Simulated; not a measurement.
# Single-point calculation, with input and output: Bi

- system: Bi (R-3m, 2 atoms in the cell)
- method: DFT PBE+D3(BJ), spin-orbit coupling, plane waves, PAW

The structure was built on a prototype by a generator; it need not be a known phase. It belongs to a series of runs on one base structure; here: bulk with spin-orbit coupling. Figures and captions count atoms from 1; the log counts them from 0 in places.

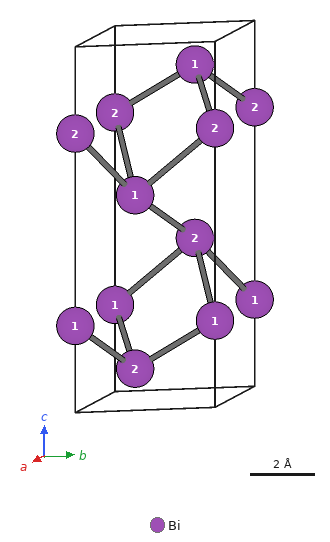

Fig. 1: The input geometry (ball-and-stick view of the cell 3 times as large as that of the calculation, set on its symmetry axes, seen slightly off an axis; atoms are numbered from 1 in the order of the input).

## Input file
```yaml
crystal:
  lattice:
    - [4.5331841782, 0.0, 0.0]
    - [-2.2665920891, 3.9258526583, 0.0]
    - [2.2665920891, 1.3086175528, 3.8863021554]
  atoms:
    - { symbol: Bi, position: [0.5258078643, 0.7629039321, 0.7112882036] }
    - { symbol: Bi, position: [0.4741921357, 0.2370960679, 0.2887117964] }
basis:
  ecutwfc: 420
kpoints:
  mp_grid: { grid: [9, 9, 9] }
hamiltonian:
  xc: pbe
  dispersion: d3bj
scf:
  occupations: { method: gaussian, width: 0.1 }
output:
  forces: true
  stress: true
  eigenvalues: true
magnetization:
  noncollinear: true
  spin_orbit: true
```

Command:
```bash
dft run input.yaml --threads 8 --pin off --max-ram 14336MiB --backend cpu --events-out ev --progress --plain --runs-dir out
```

## What the program printed
```
Engine: dft, x86_64-unknown-linux-gnu
Pseudopotentials: kind: paw_fr
Pseudopotential: Bi, paw_fr, valence charge 15, recommended cutoff 420 eV (normal), Bi.paw#standard-fr
Functional definition: PBE
  parameter kappa = 0.804
  parameter beta = 0.06672455060314922
  exchange = pbe_x(kappa = kappa, mu = beta*pi^2/3)
  correlation = pbe_c(beta = beta)
non-collinear run that drives no moment, with spin-orbit: no starting moment large enough to seed its density (crystal.atoms[].spin), no starting occupations that ask for one, no magnetisation constraint and no magnetic field, so the semilocal B_xc is pinned to zero
Crystal: 2 atoms, lattice volume = 69.163 Å³
Basis set: ecut = 420 eV, 1333 PW (Γ), exchange–correlation on 64×64×64 points (8 copies of the dense FFT grid, shifted against one another)
Bands: 38, of which v1, the nominal top of the filled ones, is band 30 counted from 1 (29 counted from 0)
Symmetry: 12 space group operations + 12 with time reversal
Magnetic group: BNS 166.98 (UNI 1328), of the structure as read, at distance tolerance 4.1e-5 Å
k-points: 85 of 729
Projection manifold: j_resolved (fully-relativistic pseudo-atomic orbitals)
Non-local potential: Bi, projectors of the file, l = 0: 2, l = 1: 4, l = 2: 4, l = 3: 4
PAW form: soft (Blöchl's): semilocal exchange-correlation on the pseudo side does not see the compensation charge
PAW one-centre angular grid: Bi, 590 points (default); XC on 96 Gauss nodes
Initial density: superposition of atomic densities (chi_scale 0.1, normalization cell)
Initial wavefunctions: pseudopotential atomic-orbital guess
Functional: x = pbe(κ = 0.804, μ = 0.2195149727645171), c = pbe(β = 0.06672455060314922)
SCF iter   1: F=—  HF=-24877.739802 eV  |F-HF|=—  |Δ(HF+E_count)|=         —  Δρ=9.48e-3  dr2=6.26e-2  dr2_m=0.00e0 (ungated)  ethr=3.10e-3  |M|=0.00e0 ∫|m|=0.00e0 μB  |m|>n=0.0e0 m-floor=0.0e0 τ_xc=0.0e0  β_m=0.30  ⟨swp⟩=9.2  Hψ=8920  notcnv=0  defer=4
preconditioner: auto → none  [insulator: Δε(μ)=0.200 eV  Ē_g=20.180 eV  σ=0.100 eV  W_gap=0.73  n_scr=14 (ndim 8)  ℏωp=24.5 eV  f_vac=0.000  D(μ)=0.13/eV (n_scr^D=0)  ε∞_Penn≈2.5]
SCF iter   2: F=—  HF=-24877.739116 eV  |F-HF|=—  |Δ(HF+E_count)|=   6.86e-4  Δρ=6.45e-3  dr2=2.68e-2  dr2_m=0.00e0 (ungated)  ethr=2.09e-4  |M|=0.00e0 ∫|m|=0.00e0 μB  |m|>n=0.0e0 m-floor=0.0e0 τ_xc=0.0e0  β_m=0.58  ⟨swp⟩=1.1  Hψ=1962  notcnv=0  defer=8
SCF iter   3: F=—  HF=-24877.741130 eV  |F-HF|=—  |Δ(HF+E_count)|=   2.01e-3  Δρ=1.08e-3  dr2=6.12e-4  dr2_m=0.00e0 (ungated)  ethr=8.92e-5  |M|=0.00e0 ∫|m|=0.00e0 μB  |m|>n=0.0e0 m-floor=0.0e0 τ_xc=0.0e0  β_m=0.57  ⟨swp⟩=2.0  Hψ=2763  notcnv=0  defer=8
SCF iter   4: F=—  HF=-24877.741132 eV  |F-HF|=—  |Δ(HF+E_count)|=   2.18e-6  Δρ=3.10e-4  dr2=3.67e-5  dr2_m=0.00e0 (ungated)  ethr=2.04e-6  |M|=0.00e0 ∫|m|=0.00e0 μB  |m|>n=0.0e0 m-floor=0.0e0 τ_xc=0.0e0  β_m=0.66  ⟨swp⟩=3.0  Hψ=2779  notcnv=0  defer=8
SCF iter   5: F=—  HF=-24877.741145 eV  |F-HF|=—  |Δ(HF+E_count)|=   1.31e-5  Δρ=3.86e-5  dr2=1.06e-6  dr2_m=0.00e0 (ungated)  ethr=1.22e-7  |M|=0.00e0 ∫|m|=0.00e0 μB  |m|>n=0.0e0 m-floor=0.0e0 τ_xc=0.0e0  β_m=0.73  ⟨swp⟩=2.0  Hψ=1919  notcnv=0  defer=8
SCF iter   6: F=—  HF=-24877.741145 eV  |F-HF|=—  |Δ(HF+E_count)|=   1.58e-7  Δρ=1.81e-5  dr2=2.18e-7  dr2_m=0.00e0 (ungated)  ethr=3.33e-10  |M|=0.00e0 ∫|m|=0.00e0 μB  |m|>n=0.0e0 m-floor=0.0e0 τ_xc=0.0e0  β_m=0.66  ⟨swp⟩=11.0  Hψ=8359  notcnv=0
SCF iter   7: F=-24877.741145 eV  HF=-24877.741145 eV  |F-HF|=3.66e-9  |Δ(HF+E_count)|=   1.47e-8  Δρ=4.88e-6  dr2=1.30e-8  dr2_m=0.00e0 (ungated)  ethr=3.33e-10  |M|=0.00e0 ∫|m|=0.00e0 μB  |m|>n=0.0e0 m-floor=0.0e0 τ_xc=0.0e0  ⟨swp⟩=5.0  Hψ=5372  notcnv=0
SCF 1 converged in 7 iterations: F = -24877.741145 eV  dr2 = 1.30e-8
  greatest PAW one-centre occupation: 0.986 electrons in one spin orbital (limit 2), on the Bi atom at site 0 (counted from 0), in its partial waves of l = 2
SCF converged after 7 iterations
Magnetization: |M| = 0.0000 μB,  M = (+0.0000, +0.0000, +0.0000) μB
Absolute magnetization: 0.0000 μB (∫|m|)
  site 0: m = (+0.0000, +0.0000, +0.0000) μB, |m| = 0.0000 μB  (R = 1.27 Å)
  site 1: m = (+0.0000, +0.0000, +0.0000) μB, |m| = 0.0000 μB  (R = 1.27 Å)
Free energy (F): -24877.741145 eV
Harris-Foulkes:  -24877.741145 eV  (|F-HF|=3.66e-9)
Internal energy: -24877.740468 eV  (E = F + TS)
E sigma→0 (E₀):  -24877.740807 eV
Entropy (-TS):   -0.000676 eV (-0.338 meV/atom)
Fermi energy:    9.960215 eV
--- Per-component energies (eV) ---
  E_band       = -206.250841
  E_kinetic    = 608.825358
  E_local      = -3085.875746  (includes V_loc(G=0)·N_el)
  E_nonlocal   = 1120.989092
  E_hartree    = 1007.128495
  E_xc         = -303.736593
  E_vxc        = -289.571841  (∫ρ·V_xc dr)
  E_paw        = -21411.928975  (= ΣΔE_a)
  E_vpaw       = -574.869586  (= ΣTr[D̂ρ^β])
  E_aug_tail   = -0.000762  (compensation charges beyond the density's cutoff)
  E_ewald      = -2812.217548
  E_disp       = -0.923790  (pairwise vdW)
  E_smearing   = -0.000676  (= −TS)
  E_closure    = -0.000000  (closes the sum)
  Σ components = -24877.741145   (vs F -24877.741145, Δ=0.00e0)
--- Forces (eV/Å), atoms counted from 1 ---
  atom   1  Bi    -0.00000000    -0.00000000    -0.03426217
  atom   2  Bi    -0.00000000     0.00000000     0.03426217
  max |Σ_I F_I| component: 1.85e-17 eV/Å
--- Stress (GPa, compression-positive) ---
        1.045417      -0.000000       0.000000
        0.000000       1.045417      -0.000000
        0.000000      -0.000000       0.863939
  P = ⅓ Tr σ = 0.9849 GPa (9.849 kbar)
--- Band table (eV; the first three rows and the last of 85) ---
  k-point 0: bands = ["-14.3087", "-14.3087", "-14.3015", "-14.3015", "-14.2373", "-14.2373", "-14.2337", "-14.2337", "-11.3991", "-11.3991", "-11.3857", "-11.3857", "-11.3839", "-11.3839", "-11.1624", "-11.1624", "-11.1587", "-11.1587", "-11.1546", "-11.1546", "-3.0582", "-3.0582", "2.7379", "2.7379", "7.0105", "7.0105", "9.2420", "9.2420", "9.4472", "9.4472", "11.0203", "11.0203", "13.5164", "13.5164", "13.7572", "13.7572", "15.4792", "15.4792"]
  k-point 1: bands = ["-14.3067", "-14.3067", "-14.2988", "-14.2988", "-14.2381", "-14.2381", "-14.2346", "-14.2346", "-11.3954", "-11.3954", "-11.3805", "-11.3805", "-11.3785", "-11.3785", "-11.1674", "-11.1674", "-11.1652", "-11.1652", "-11.1607", "-11.1607", "-2.9566", "-2.9566", "2.4351", "2.4351", "7.1251", "7.1251", "9.2811", "9.2811", "9.4801", "9.4801", "10.8158", "10.8158", "13.0920", "13.0920", "13.3687", "13.3687", "15.0536", "15.0536"]
  k-point 2: bands = ["-14.3012", "-14.3012", "-14.2914", "-14.2914", "-14.2406", "-14.2406", "-14.2376", "-14.2376", "-11.3849", "-11.3849", "-11.3656", "-11.3656", "-11.3638", "-11.3638", "-11.1834", "-11.1834", "-11.1824", "-11.1824", "-11.1760", "-11.1760", "-2.6592", "-2.6592", "1.6931", "1.6931", "7.3925", "7.3925", "9.3057", "9.3057", "9.5904", "9.5904", "10.3943", "10.3943", "12.2586", "12.2586", "12.5615", "12.5615", "15.0959", "15.0959"]
  k-point 84: bands = ["-14.3004", "-14.3004", "-14.2765", "-14.2765", "-14.2501", "-14.2501", "-14.2275", "-14.2275", "-11.3733", "-11.3733", "-11.3380", "-11.3380", "-11.2915", "-11.2915", "-11.2579", "-11.2579", "-11.2243", "-11.2243", "-11.1850", "-11.1850", "-0.5378", "-0.5378", "-0.4764", "-0.4764", "5.7265", "5.7265", "6.5470", "6.5470", "8.9476", "8.9476", "10.7620", "10.7620", "13.8682", "13.8682", "14.8666", "14.8666", "15.9121", "15.9121"]
```

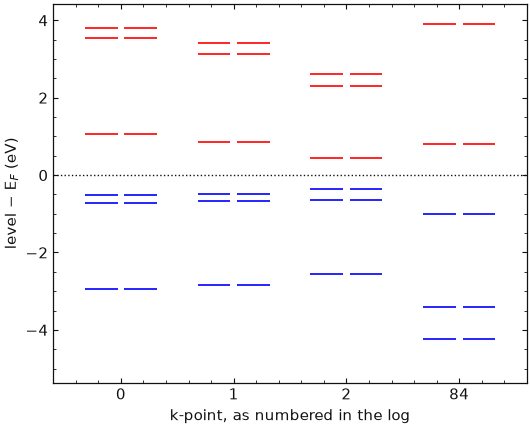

Fig. 2: Kohn–Sham levels near the Fermi level (dotted) at the few k-points that the log prints; levels within 0.02 eV of each other stand side by side. The system is metallic on the full mesh.

## Results in brief

| quantity | value |
| --- | --- |
| outcome | converged |
| space group (tolerance 0.01 Å) | R-3m (166) |
| electrons treated | 30 |
| free energy | −24877.7411 eV |
| Fermi energy | 9.960 eV |
| gap on the k-point mesh | none (metallic) |
| net moment of the cell | 0.00 μB |
| integrated absolute moment | 0.00 μB |
| pressure | 0.98 GPa |
| largest force (length of the vector) | 0.034 eV/Å |
| hardware | 8 threads of Intel Xeon (Emerald Rapids), 450 GiB of memory available, shared host |
| wall time | 5.3 s (CPU time 35 s) |
| peak memory | 0.9 GiB |
